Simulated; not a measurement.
## Geometry relaxation, with input and output: BNH5Br

System: BNH5Br.
Method: RKS B3LYP-D4/def2-SVP.

The input holds or restrains some coordinates. It belongs to a series of runs on one base structure; here: pulled along the bonds that form and break, towards end B.

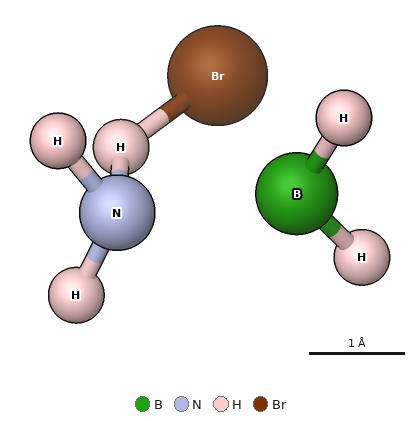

The input geometry (ball-and-stick view, seen at a tilt). Bond lengths as drawn: Br–H 1.52 Å, B–H 1.19 Å and H–N 1.06 to 1.15 Å.

Key numbers

| quantity | value |
| --- | --- |
| outcome | converged under the restraints of the input |
| total energy | −72285.5115 eV |
| mean-field energy | −72285.3328 eV |
| largest force (length of the vector) at the end, held atoms and coordinates included | 1.148 eV/Å |
| hardware | 2 threads of Arm Neoverse V2, 24 GiB of memory available, shared host |
| wall time | 17 s (CPU time 31 s) |
| peak memory | 0.17 GiB |

The input
```yaml
crystal:
  periodic: [false, false, false]
  atoms:
    - { symbol: B, position_ang: [0.0, 0.0, 0.0] }
    - { symbol: "N", position_ang: [0.0, 0.0, 1.9] }
    - { symbol: H, position_ang: [-0.877, -0.2713, 2.43] }
    - { symbol: H, position_ang: [0.877, 0.2713, 2.43] }
    - { symbol: H, position_ang: [1.0305, 0.0, -0.595] }
    - { symbol: H, position_ang: [-1.0305, 0.0, -0.595] }
    - { symbol: Br, position_ang: [-0.2927, 2.2013, 0.7379] }
    - { symbol: H, position_ang: [-0.1505, 1.1322, 1.8085] }
basis:
  gaussian: { orbitals: def2-SVP }
hamiltonian:
  xc: b3lyp
  dispersion: d4
relax:
  f_tol: 0.15
  max_steps: 25
  restrain:
    - { distance: [0, 6], at: 2.04, k: 30.0 }
    - { distance: [7, 1], at: 1.06, k: 30.0 }
    - { distance: [0, 1], at: 2.75, k: 30.0 }
    - { distance: [7, 6], at: 2.75, k: 30.0 }
output:
  orbitals: {}
```

Run as:
```bash
dft run input.yaml --threads 2 --pin off --max-ram 3072MiB --backend cpu --events-out ev --progress --plain --runs-dir out
```

Output
```
The last accepted step is kept in [file] (removed where the run ends without a failure and the disk answers)
Engine: dft, aarch64-unknown-linux-gnu
Functional definition: B3LYP
  parameter a0 = 0.2
  parameter ax = 0.72
  parameter ac = 0.81
  exchange = (1 - a0 - ax)*slater_x + ax*b88_x + a0*exact_x
  correlation = (1 - ac)*vwn_rpa_c + ac*lyp_c
933 factors; integrals over basis functions are off by at most 3.5e-4 eV
mean field evaluation 1: about -72278.6692 eV, gradient 4.6e1 eV
mean field evaluation 2: about -72271.9705 eV, gradient 7.0e1 eV
mean field evaluation 4: about -72282.9250 eV, gradient 1.8e0 eV
mean field evaluation 8: about -72282.9501 eV, gradient 1.7e-1 eV
mean field evaluation 16: about -72282.9502 eV, gradient 9.5e-6 eV
mean field -72282.95022820 eV, -2656.3494257429 hartree, gradient 9.5e-6 eV, S^2 0.000000; 0 other end points of the search recorded, 0 dependent functions left out
the calculation of the forces begins
reference -72282.95046253 eV, -2656.3494343543 hartree; 26, 26 occupied and 59, 59 virtual orbitals, 933 factors
relax step   1: F+E_penalty+E_count = -72283.16169897 eV  Δ(F+E_penalty+E_count) = +0.000e0 eV  max|allowed force component| = 4.860e0 eV/Å  E_restraint = 35.00441571 eV  max|allowed force component, restraints' pulls added| = 3.294e1 eV/Å  Δτ_max = 0.0000 Å  (26 SCF iters, accepted)
  distance B 0 - Br 6 = 2.3401 Å
  distance H 7 - N 1 = 1.1458 Å
  distance B 0 - N 1 = 1.9000 Å
  distance H 7 - Br 6 = 1.5197 Å
these checks for a lower state are left out or cut short: starts, cluster_reference, orbital_swaps, neighbouring_geometries, increment
933 factors; integrals over basis functions are off by at most 4.1e-4 eV
mean field -72283.73790265 eV, -2656.3783722451 hartree, gradient 1.1e-5 eV, S^2 0.000000; 0 other end points of the search recorded, 0 dependent functions left out
[... from here on the field's lines of each further geometry are left out, up to the last ...]
relax step   2: F+E_penalty+E_count = -72283.94328220 eV  Δ(F+E_penalty+E_count) = -7.816e-1 eV  max|allowed force component| = 2.801e0 eV/Å  E_restraint = 18.86940656 eV  max|allowed force component, restraints' pulls added| = 2.327e1 eV/Å  Δτ_max = 0.1948 Å  (33 SCF iters, accepted)
relax step   3: F+E_penalty+E_count = -72283.95051615 eV  Δ(F+E_penalty+E_count) = -7.234e-3 eV  max|allowed force component| = 3.508e0 eV/Å  E_restraint = 7.24010579 eV  max|allowed force component, restraints' pulls added| = 1.445e1 eV/Å  Δτ_max = 0.1949 Å  (28 SCF iters, accepted)
relax step   4: F+E_penalty+E_count = -72284.25104095 eV  Δ(F+E_penalty+E_count) = -3.005e-1 eV  max|allowed force component| = 2.910e0 eV/Å  E_restraint = 1.49563966 eV  max|allowed force component, restraints' pulls added| = 6.849e0 eV/Å  Δτ_max = 0.1949 Å  (29 SCF iters, accepted)
relax step   5: F+E_penalty+E_count = -72285.03451529 eV  Δ(F+E_penalty+E_count) = -7.835e-1 eV  max|allowed force component| = 2.569e0 eV/Å  E_restraint = 0.03593136 eV  max|allowed force component, restraints' pulls added| = 1.974e0 eV/Å  Δτ_max = 0.1922 Å  (28 SCF iters, accepted)
relax step   6: F+E_penalty+E_count = -72285.35424778 eV  Δ(F+E_penalty+E_count) = -3.197e-1 eV  max|allowed force component| = 2.077e0 eV/Å  E_restraint = 0.03329459 eV  max|allowed force component, restraints' pulls added| = 1.535e0 eV/Å  Δτ_max = 0.2000 Å  (27 SCF iters, accepted)
relax step   7: F+E_penalty+E_count = -72285.48645622 eV  Δ(F+E_penalty+E_count) = -1.322e-1 eV  max|allowed force component| = 1.102e0 eV/Å  E_restraint = 0.04268490 eV  max|allowed force component, restraints' pulls added| = 9.230e-1 eV/Å  Δτ_max = 0.1511 Å  (27 SCF iters, accepted)
relax step   8: F+E_penalty+E_count = -72285.48470080 eV  Δ(F+E_penalty+E_count) = +1.755e-3 eV  max|allowed force component| = 8.610e-1 eV/Å  E_restraint = 0.03245908 eV  max|allowed force component, restraints' pulls added| = 5.241e-1 eV/Å  Δτ_max = 0.1999 Å  (27 SCF iters, accepted)
the calculation of the forces begins
reference -72285.33277942 eV, -2656.4369828854 hartree; 26, 26 occupied and 59, 59 virtual orbitals, 933 factors
relax step   9: F+E_penalty+E_count = -72285.51123997 eV  Δ(F+E_penalty+E_count) = -2.654e-2 eV  max|allowed force component| = 8.573e-1 eV/Å  E_restraint = 0.03053826 eV  max|allowed force component, restraints' pulls added| = 3.418e-2 eV/Å  Δτ_max = 0.1498 Å  (27 SCF iters, accepted)
```

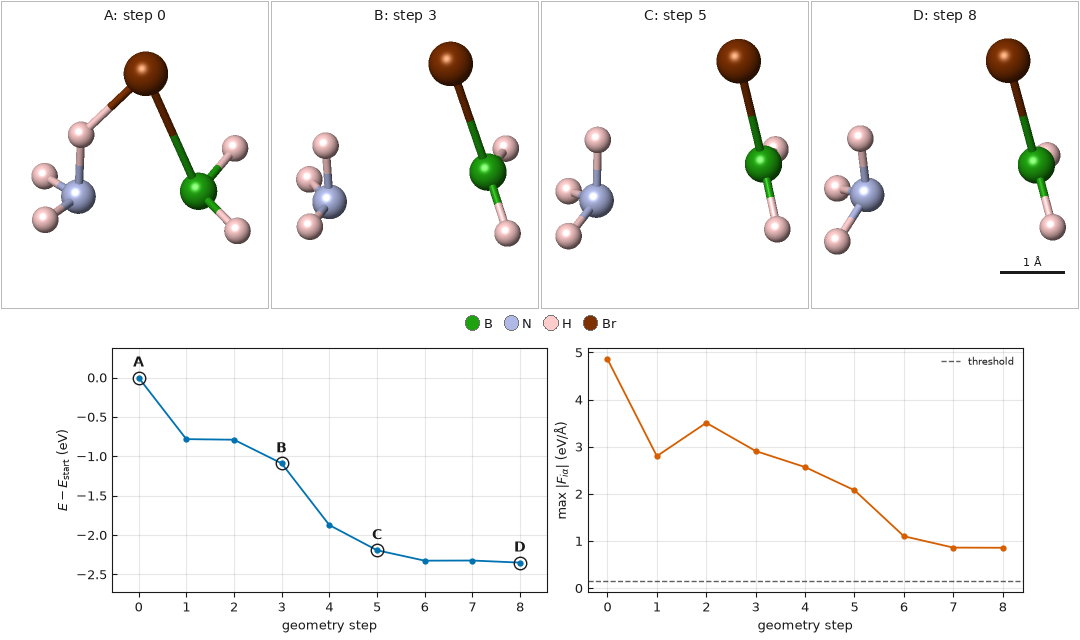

Frames of the restrained relaxation (ball-and-stick view, seen at a tilt) above the curves, on which the letters mark them (the first geometry is step 0 here and step 1 in the log).

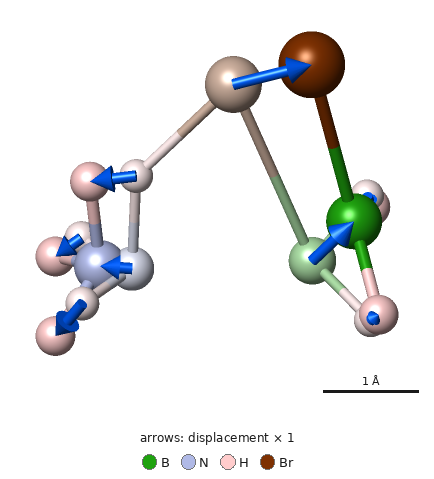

Start (faint) and end (solid) with the displacements as blue arrows, at true length (ball-and-stick view, seen at a tilt). The two geometries are laid on each other by the best rigid fit. Br7 moves most after the best rigid fit: 0.86 Å. Largest moves by element: Br 0.86 Å, B 0.66 Å, H 0.54 Å, N 0.34 Å. Among the contacts that change: Br7–H8 1.520 → 2.756 Å, B1–Br7 2.340 → 2.008 Å, N2–H8 1.146 → 1.037 Å, N2–H3 1.060 → 1.019 Å. Bonds break: Br7–H8 (1.52 → 2.76 Å). Among the angles that change: H4–N2–H8 84.0° → 108.1°, H6–B1–Br7 92.8° → 116.4°, H3–N2–H4 120.0° → 108.4°. After 8 geometry steps the energy has fallen by 2.350 eV. The largest force component goes from 4.9 to 0.86 eV/Å. (Atoms are counted from 1 in the order of the input.)

```
  distance B 0 - Br 6 = 2.0078 Å
  distance H 7 - N 1 = 1.0373 Å
  distance B 0 - N 1 = 2.7288 Å
  distance H 7 - Br 6 = 2.7557 Å
933 factors; integrals over basis functions are off by at most 6.2e-4 eV
mean field -72285.33253582 eV, -2656.4369739334 hartree, gradient 2.1e-5 eV, S^2 0.000000; 1 other end points of the search recorded, 0 dependent functions left out
the calculation of the forces begins
reference -72285.33277942 eV, -2656.4369828854 hartree; 26, 26 occupied and 59, 59 virtual orbitals, 933 factors
Total energy: -72285.51148357 eV, -2656.4435501416 hartree
Atom 0 at    -0.057159     0.476006    -0.458850 Å, force    -0.105027     0.840105     0.774734 eV/Å
Atom 1 at    -0.008085     0.035860     2.233761 Å, force    -0.102639     0.759433    -0.574606 eV/Å
Atom 2 at    -0.776594    -0.438790     2.705806 Å, force    -0.016027    -0.015347     0.014809 eV/Å
Atom 3 at     0.856991    -0.182751     2.726507 Å, force     0.015814    -0.007760     0.013577 eV/Å
Atom 4 at     1.058938     0.107281    -0.683964 Å, force     0.005932     0.001596     0.018945 eV/Å
Atom 5 at    -1.058558    -0.156946    -0.625800 Å, force    -0.010924     0.006477    -0.009282 eV/Å
Atom 6 at    -0.290074     2.434455    -0.082752 Å, force     0.101123    -0.857318    -0.327258 eV/Å
Atom 7 at    -0.168660     1.058386     2.301692 Å, force     0.111749    -0.727186     0.089081 eV/Å
Dipole moment:     0.023999    -0.252548     0.545375 e Å
```

Trajectory as extended XYZ (Å, eV, eV/Å), 9 frames, from step=1 to step=9
```
8
Properties=species:S:1:pos:R:3:forces:R:3 step=1 energy=-72283.16170
B     0.0000    0.0000    0.0000   -0.1273   2.3226   2.4526
N     0.0000    0.0000    1.9000    0.0633  -1.1086  -0.0961
H    -0.8770   -0.2713    2.4300    1.7939  -0.2870  -0.3830
H     0.8770    0.2713    2.4300   -0.9408  -1.9293  -0.3159
H     1.0305    0.0000   -0.5950    0.4589  -0.5007   0.4666
H    -1.0305    0.0000   -0.5950   -0.4315  -0.9929   0.4637
Br   -0.2927    2.2013    0.7379   -0.3117   4.8601  -4.0978
H    -0.1505    1.1322    1.8085   -0.5049  -2.3643   1.5098
8
Properties=species:S:1:pos:R:3:forces:R:3 step=2 energy=-72283.94328
B    -0.0074    0.0859   -0.0897   -0.0339   2.7640   2.4402
N     0.0052   -0.0295    2.0137    0.0642   1.5384  -2.8012
H    -0.8760   -0.2795    2.4454    0.4659  -0.8817   1.0555
H     0.8818    0.2574    2.4451    0.4556  -1.9535   1.1374
H     1.0402   -0.0037   -0.5981    0.8280  -0.5061   0.2028
H    -1.0426   -0.0080   -0.5995   -1.0259  -1.0473   0.0500
Br   -0.3017    2.2904    0.5649    0.1977   0.7617  -1.7245
H    -0.1426    1.0206    1.9346   -0.9516  -0.6755  -0.3602
8
Properties=species:S:1:pos:R:3:forces:R:3 step=3 energy=-72283.95052
B    -0.0173    0.2124   -0.2053    0.0865   2.9711   2.0353
N     0.0103   -0.0440    2.1202    0.3976   0.2526  -3.5082
H    -0.8790   -0.2958    2.4708   -0.4033  -1.5692   1.8254
H     0.8988    0.2334    2.4724    1.4818  -2.0666   1.9035
H     1.0538   -0.0101   -0.5991    0.8118  -0.4396   0.0580
H    -1.0619   -0.0221   -0.6041   -1.2570  -1.1014  -0.2051
Br   -0.3017    2.3388    0.3761    0.3890  -0.7388  -0.9513
H    -0.1463    0.9209    2.0855   -1.5063   2.6920  -1.1576
8
Properties=species:S:1:pos:R:3:forces:R:3 step=4 energy=-72284.25104
B    -0.0263    0.3548   -0.3210   -0.0932   1.9872   1.3087
N     0.0194   -0.0794    2.2006   -0.0130   2.4685  -2.9097
H    -0.8895   -0.3466    2.5156    0.1507  -1.6603   1.6515
H     0.9380    0.1816    2.5185    0.7936  -2.1989   1.6319
H     1.0673   -0.0166   -0.5965    0.1678  -0.0653   0.0588
H    -1.0862   -0.0464   -0.6071   -0.4683  -0.7169  -0.1078
Br   -0.2926    2.3748    0.1848    0.4241  -1.0272  -0.5986
H    -0.1733    0.9114    2.2215   -0.9617   1.2129  -1.0346
8
Properties=species:S:1:pos:R:3:forces:R:3 step=5 energy=-72285.03452
B    -0.0442    0.4585   -0.4481   -0.2223   0.7398   1.2584
N     0.0121   -0.0081    2.2283   -1.6315   2.5691  -0.9962
H    -0.8551   -0.4715    2.5858    1.9426  -0.4623   0.4052
H     0.9680    0.0485    2.5776   -0.2863  -1.5740   0.7784
H     1.0576    0.0046   -0.6029   -0.1071   0.1542  -0.1392
H    -1.0947   -0.0948   -0.6167    0.1255  -0.0912  -0.1524
Br   -0.2452    2.4021    0.0115    0.2208  -0.6887  -0.5271
H    -0.2417    0.9942    2.3809   -0.0417  -0.6468  -0.6272
8
Properties=species:S:1:pos:R:3:forces:R:3 step=6 energy=-72285.35425
B    -0.0578    0.4943   -0.4140   -0.0981   0.8000   0.6289
N     0.0186   -0.0542    2.2475   -0.7922   2.0770  -1.2202
H    -0.7913   -0.5053    2.6944    1.0015  -0.2024   0.3358
H     0.9341   -0.0092    2.7002   -0.4536  -0.7711   0.4579
H     1.0359    0.0490   -0.5997    0.0315   0.0678  -0.0182
H    -1.0954   -0.0666   -0.5970   -0.0366  -0.1069   0.0019
Br   -0.2317    2.4702   -0.1003    0.1623  -0.9069  -0.1935
H    -0.2555    0.9553    2.1852    0.1852  -0.9574   0.0073
8
Properties=species:S:1:pos:R:3:forces:R:3 step=7 energy=-72285.48646
B    -0.0744    0.4867   -0.4509    0.0023   0.9170   0.6980
N     0.0270    0.0154    2.2427    0.2635   1.1023  -0.4815
H    -0.7224   -0.5393    2.6471   -0.0838  -0.0002   0.1368
H     0.8795   -0.0922    2.8141   -0.4596   0.0105  -0.3057
H     1.0261    0.0641   -0.6448    0.0137  -0.0120  -0.0435
H    -1.1084   -0.0920   -0.6134   -0.0049  -0.0464   0.0219
Br   -0.2275    2.4658   -0.1334    0.0728  -0.9398  -0.2303
H    -0.2431    1.0250    2.2550    0.1959  -1.0314   0.2043
8
Properties=species:S:1:pos:R:3:forces:R:3 step=8 energy=-72285.48470
B    -0.0178    0.4829   -0.4582   -0.6489   0.7469   0.7548
N    -0.0404    0.0264    2.2327    0.0247   0.7655  -0.5824
H    -0.7982   -0.4371    2.7287   -0.0916  -0.0941   0.0064
H     0.8306   -0.1848    2.7147    0.0782   0.0027   0.0838
H     1.0621    0.1439   -0.8245    0.2194  -0.0742   0.0613
H    -1.0200   -0.1852   -0.4838    0.1722   0.1550  -0.1096
Br   -0.2584    2.4399   -0.0850    0.1272  -0.8610  -0.3067
H    -0.2010    1.0475    2.2918    0.1189  -0.6407   0.0924
8
Properties=species:S:1:pos:R:3:forces:R:3 step=9 energy=-72285.51124
B    -0.0572    0.4760   -0.4588   -0.1050   0.8401   0.7747
N    -0.0081    0.0359    2.2338   -0.1026   0.7594  -0.5746
H    -0.7766   -0.4388    2.7058   -0.0160  -0.0153   0.0148
H     0.8570   -0.1828    2.7265    0.0158  -0.0078   0.0136
H     1.0589    0.1073   -0.6840    0.0059   0.0016   0.0189
H    -1.0586   -0.1569   -0.6258   -0.0109   0.0065  -0.0093
Br   -0.2901    2.4345   -0.0828    0.1011  -0.8573  -0.3273
H    -0.1687    1.0584    2.3017    0.1117  -0.7272   0.0891
```

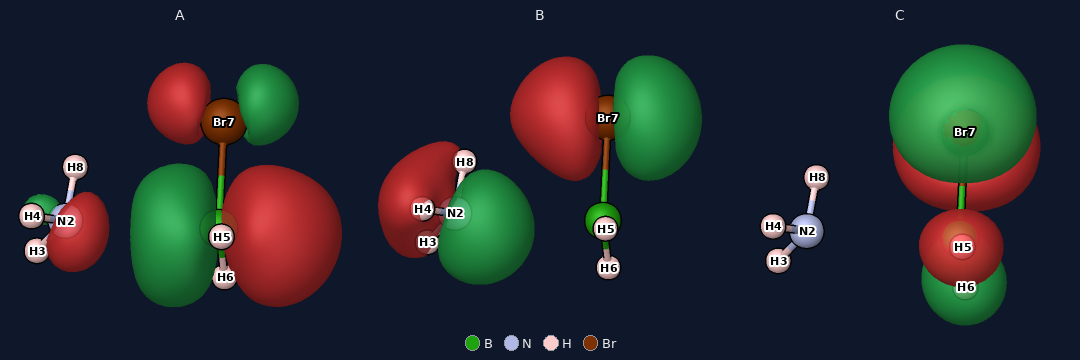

Three frontier orbitals at ±0.1 Å⁻³ᐟ² (green and red are the two phases). B is the HOMO−1 (−7.59 eV). C is the HOMO (−7.29 eV). A is the LUMO (−1.11 eV). By Hirshfeld shares it lies mainly on B1 (60 %) and Br7 (15 %). The HOMO–LUMO gap is 6.18 eV between the orbital energies.

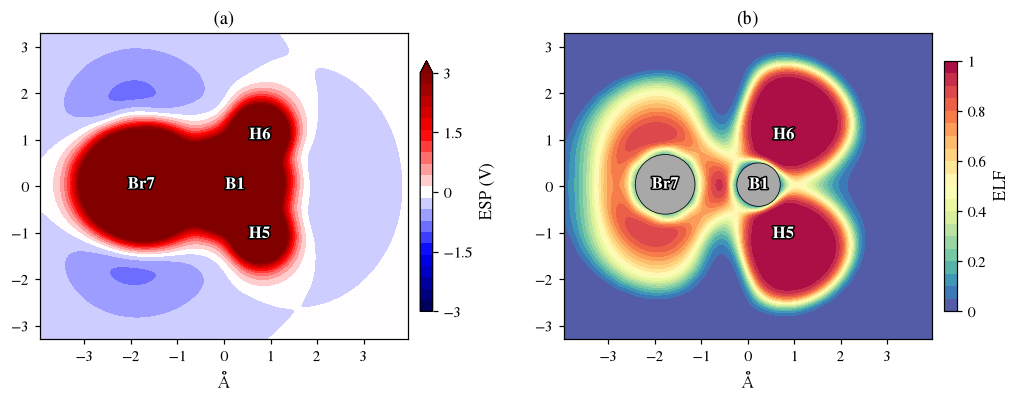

(a) electrostatic potential; (b) electron localisation function on the plane of atoms H6, B1 and Br7. Grey discs, where drawn, cover atomic cores.
